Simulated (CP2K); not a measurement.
**CH5FOSi (SMILES CO[SiH2]F) at PBE/DZVP-MOLOPT-SR-GTH (core potential)**

Aim: the energy change on altering one bond length of CH5FOSi at PBE/DZVP-MOLOPT-SR-GTH (core potential), from 2 runs. 

Program for the calculation: CP2K 2026.2.

1 further run of the same task is left out (set aside as unsound or not needed).

## Step 1: The molecule

CH5FOSi has 9 atoms, charge 0, and is taken as a singlet. SMILES: `CO[SiH2]F`. The coordinates come from a PBE0-D4/def2-TZVP relaxation. This is one conformer, not always the lowest.

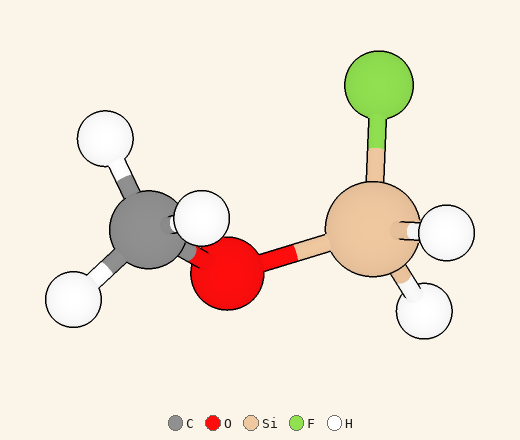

Viewed from a chosen angle; carbon grey, oxygen red, silicon light orange, fluorine green, hydrogen white.

## Step 2: A single-point energy at PBE/DZVP-MOLOPT-SR-GTH (core potential)

File molecule.xyz:

```xyz
9

C     -0.280200     1.150700    -0.688400
O     -0.743600    -0.064200    -0.138000
Si     0.168900    -1.127700     0.679900
F      1.202000    -1.865200    -0.290100
H      0.189600     0.979000    -1.660800
H     -1.135900     1.813600    -0.823000
H      0.443400     1.643500    -0.029000
H     -0.748200    -2.141700     1.231900
H      0.992400    -0.434200     1.700300
```

File gas.inp:

```
&GLOBAL
  PROJECT gas
  RUN_TYPE ENERGY
  PRINT_LEVEL MEDIUM
&END GLOBAL

&FORCE_EVAL
  METHOD QS
  &DFT
    BASIS_SET_FILE_NAME BASIS_MOLOPT
    POTENTIAL_FILE_NAME GTH_POTENTIALS
    &QS
      METHOD GPW
      EPS_DEFAULT 1.0E-10
    &END QS
    &MGRID
      CUTOFF 400
      REL_CUTOFF 50
      NGRIDS 4
    &END MGRID
    &POISSON
      PERIODIC NONE
      POISSON_SOLVER MULTIPOLE
    &END POISSON
    &SCF
      SCF_GUESS ATOMIC
      EPS_SCF 1.0E-06
      MAX_SCF 40
      &OT
        MINIMIZER DIIS
        PRECONDITIONER FULL_ALL
      &END OT
      &OUTER_SCF
        EPS_SCF 1.0E-06
        MAX_SCF 8
      &END OUTER_SCF
    &END SCF
    &XC
      &XC_FUNCTIONAL PBE
      &END XC_FUNCTIONAL
    &END XC
    &PRINT
      &MOMENTS
        PERIODIC F
        REFERENCE COM
        MAX_MOMENT 1
      &END MOMENTS
      &MO_CUBES
        NLUMO 5
        NHOMO -1
        WRITE_CUBE F
      &END MO_CUBES
      &HIRSHFELD OFF
      &END HIRSHFELD
    &END PRINT
  &END DFT
  &SUBSYS
    &CELL
      ABC 9.3 11 10.4
      PERIODIC NONE
    &END CELL
    &TOPOLOGY
      COORD_FILE_NAME molecule.xyz
      COORD_FILE_FORMAT XYZ
      &CENTER_COORDINATES
      &END CENTER_COORDINATES
    &END TOPOLOGY
    &KIND C
      BASIS_SET DZVP-MOLOPT-SR-GTH-q4
      POTENTIAL GTH-PBE-q4
    &END KIND
    &KIND O
      BASIS_SET DZVP-MOLOPT-SR-GTH-q6
      POTENTIAL GTH-PBE-q6
    &END KIND
    &KIND Si
      BASIS_SET DZVP-MOLOPT-SR-GTH-q4
      POTENTIAL GTH-PBE-q4
    &END KIND
    &KIND F
      BASIS_SET DZVP-MOLOPT-SR-GTH-q7
      POTENTIAL GTH-PBE-q7
    &END KIND
    &KIND H
      BASIS_SET DZVP-MOLOPT-SR-GTH-q1
      POTENTIAL GTH-PBE-q1
    &END KIND
  &END SUBSYS
&END FORCE_EVAL
```

On the command line:

```console
$ OMP_NUM_THREADS=1 cp2k.psmp -i gas.inp -o gas.out
```

The log of the run:

```text
CP2K| version string:                                       CP2K version 2026.2
[...]
 GLOBAL| Method name                                                        CP2K
[...]
 GLOBAL| Run type                                                         ENERGY
[...]
 DFT| Spin restricted Kohn-Sham (RKS) calculation                            RKS
 DFT| Multiplicity                                                             1
[...]
 DFT| Charge                                                                   0
[...]
 FUNCTIONAL| PBE:
 QS| Method:                                                                 GPW
[...]
 QS| Density cutoff [a.u.]:                                                200.0
[...]
 QS| Relative density cutoff [a.u.]:                                        25.0
[...]
                             - Atoms:                                          9
[...]
                             - Spherical basis functions:                     77
[...]
 Number of electrons:                                                         26
[...]
     1 OT DIIS     0.15E+00    1.1     0.22167226       -49.8567557771 -4.99E+01
[...]
    34 OT DIIS     0.15E+00    1.1     0.00000080       -52.9195284602 -5.86E-11
  *** SCF run converged in    34 steps ***
[...]
  Overlap energy of the core charge distribution:               0.00000089541385
  Self energy of the core charge distribution:               -136.48400995061488
  Core Hamiltonian energy:                                     39.19111607330414
  Hartree energy:                                              57.37580970479006
  Exchange-correlation energy:                                -13.00244518312647
  Total energy:                                               -52.91952846023329
[...]
                     Mulliken Population Analysis
 #  Atom  Element  Kind  Atomic population                           Net charge
       1     C        1          4.149151                             -0.149151
       2     O        2          6.295062                             -0.295062
       3     Si       3          3.596724                              0.403276
       4     F        4          7.325456                             -0.325456
       5     H        5          0.911321                              0.088679
       6     H        5          0.912811                              0.087189
       7     H        5          0.916693                              0.083307
       8     H        5          0.944022                              0.055978
       9     H        5          0.948760                              0.051240
 # Total charge                             26.000000                 -0.000000
[...]
  Dipole moment [Debye]
    X= -0.5740722E-01 Y=  0.1523965E+01 Z=  0.4104005E+00  Total=      1.5793018
[...]
 HOMO - LUMO gap [eV] :    7.247147
 ENERGY| Total FORCE_EVAL ( QS ) energy [hartree]            -52.919528460233288
[...]
```

It took 40 s on 1 thread of Arm Neoverse V2, shared host; peak memory 0.83 GiB.

## Step 3: The distorted shape, same level

File molecule.xyz:

```xyz
9

C     -0.553946     1.469745    -0.933766
O     -1.017346     0.254845    -0.383366
Si     0.168900    -1.127700     0.679900
F      1.202000    -1.865200    -0.290100
H     -0.084146     1.298045    -1.906166
H     -1.409646     2.132645    -1.068366
H      0.169654     1.962545    -0.274366
H     -0.748200    -2.141700     1.231900
H      0.992400    -0.434200     1.700300
```

File job.inp:

```
&GLOBAL
  PROJECT job
  RUN_TYPE ENERGY
  PRINT_LEVEL MEDIUM
&END GLOBAL

&FORCE_EVAL
  METHOD QS
  &DFT
    BASIS_SET_FILE_NAME BASIS_MOLOPT
    POTENTIAL_FILE_NAME GTH_POTENTIALS
    CHARGE 0
    MULTIPLICITY 1
    &QS
      METHOD GPW
      EPS_DEFAULT 1.0E-10
    &END QS
    &MGRID
      CUTOFF 400
      REL_CUTOFF 50
      NGRIDS 4
    &END MGRID
    &POISSON
      PERIODIC NONE
      POISSON_SOLVER MULTIPOLE
    &END POISSON
    &SCF
      SCF_GUESS ATOMIC
      EPS_SCF 1.0E-06
      MAX_SCF 100
      ADDED_MOS 5
      &DIAGONALIZATION
        ALGORITHM STANDARD
      &END DIAGONALIZATION
      &MIXING
        METHOD PULAY_MIXING
        ALPHA 0.2
        NBUFFER 4
      &END MIXING
    &END SCF
    &XC
      &XC_FUNCTIONAL PBE
      &END XC_FUNCTIONAL
    &END XC
    &PRINT
      &MOMENTS
        PERIODIC F
        REFERENCE COM
        MAX_MOMENT 1
      &END MOMENTS
      &MO ON
        ENERGIES T
        OCCUPATION_NUMBERS T
        NDIGITS 6
        &EACH
          QS_SCF 0
        &END EACH
        ADD_LAST NUMERIC
      &END MO
      &HIRSHFELD OFF
      &END HIRSHFELD
    &END PRINT
  &END DFT
  &SUBSYS
    &CELL
      ABC [angstrom] 9.6 11.3 10.6
      PERIODIC NONE
    &END CELL
    &TOPOLOGY
      COORD_FILE_NAME molecule.xyz
      COORD_FILE_FORMAT XYZ
      &CENTER_COORDINATES
      &END CENTER_COORDINATES
    &END TOPOLOGY
    &KIND C
      BASIS_SET DZVP-MOLOPT-SR-GTH-q4
      POTENTIAL GTH-PBE-q4
    &END KIND
    &KIND O
      BASIS_SET DZVP-MOLOPT-SR-GTH-q6
      POTENTIAL GTH-PBE-q6
    &END KIND
    &KIND Si
      BASIS_SET DZVP-MOLOPT-SR-GTH-q4
      POTENTIAL GTH-PBE-q4
    &END KIND
    &KIND F
      BASIS_SET DZVP-MOLOPT-SR-GTH-q7
      POTENTIAL GTH-PBE-q7
    &END KIND
    &KIND H
      BASIS_SET DZVP-MOLOPT-SR-GTH-q1
      POTENTIAL GTH-PBE-q1
    &END KIND
  &END SUBSYS
&END FORCE_EVAL
```

On the command line:

```console
$ OMP_NUM_THREADS=1 cp2k.psmp -i job.inp > job.out 2>&1
```

The log of the run:

```text
CP2K| version string:                                       CP2K version 2026.2
[...]
 GLOBAL| Method name                                                        CP2K
[...]
 GLOBAL| Run type                                                         ENERGY
[...]
 DFT| Spin restricted Kohn-Sham (RKS) calculation                            RKS
 DFT| Multiplicity                                                             1
[...]
 DFT| Charge                                                                   0
[...]
 FUNCTIONAL| PBE:
 QS| Method:                                                                 GPW
[...]
 QS| Density cutoff [a.u.]:                                                200.0
[...]
 QS| Relative density cutoff [a.u.]:                                        25.0
[...]
                             - Atoms:                                          9
[...]
                             - Spherical basis functions:                     77
[...]
 Number of electrons:                                                         26
[...]
     1 NoMix/Diag. 0.20E+00    1.0     1.15035174       -52.0475294095 -5.20E+01
[...]
    26 Pulay/Diag. 0.20E+00    1.2     0.00000082       -52.8626477667 -1.32E-05
  *** SCF run converged in    26 steps ***
[...]
  Overlap energy of the core charge distribution:               0.00000088662912
  Self energy of the core charge distribution:               -136.48400995061488
  Core Hamiltonian energy:                                     38.72849073309821
  Hartree energy:                                              57.76147792012925
  Exchange-correlation energy:                                -12.86860735597175
  Total energy:                                               -52.86264776673003
[...]
                     Mulliken Population Analysis
 #  Atom  Element  Kind  Atomic population                           Net charge
       1     C        1          4.162043                             -0.162043
       2     O        2          6.412484                             -0.412484
       3     Si       3          3.497581                              0.502419
       4     F        4          7.295007                             -0.295007
       5     H        5          0.919548                              0.080452
       6     H        5          0.915781                              0.084219
       7     H        5          0.922349                              0.077651
       8     H        5          0.936238                              0.063762
       9     H        5          0.938968                              0.061032
 # Total charge                             26.000000                 -0.000000
[...]
  Dipole moment [Debye]
    X=  0.7550666E+00 Y=  0.5213394E-01 Z=  0.1509305E+01  Total=      1.6884449
 ENERGY| Total FORCE_EVAL ( QS ) energy [hartree]            -52.862647766730035
[...]
```

Run time: 31 s. Hardware: 1 thread of Arm Neoverse V2, shared host; peak memory 1.2 GiB.

## Step 4: Results

Level: PBE/DZVP-MOLOPT-SR-GTH (core potential).

```
                                                          quantity         value
                                         first shape: total energy  -52.91953 Eh
                                        first shape: dipole moment        1.58 D
                                          first shape: HOMO energy      -7.20 eV
                                          first shape: LUMO energy       0.04 eV
                                        first shape: HOMO–LUMO gap       7.25 eV
                                     distorted shape: total energy  -52.86265 Eh
                                    distorted shape: dipole moment        1.69 D
                                      distorted shape: HOMO energy      -5.76 eV
                                      distorted shape: LUMO energy      -1.84 eV
                                    distorted shape: HOMO–LUMO gap       3.91 eV
energy change with the O2–Si3 bond stretched from 1.623 to 2.109 Å      1.548 eV
```

**Reading.** With the O2–Si3 bond stretched from 1.623 to 2.109 Å the energy rises by 1.55 eV (149 kJ/mol). The first shape isn't relaxed at this level, so the change isn't measured from a minimum.
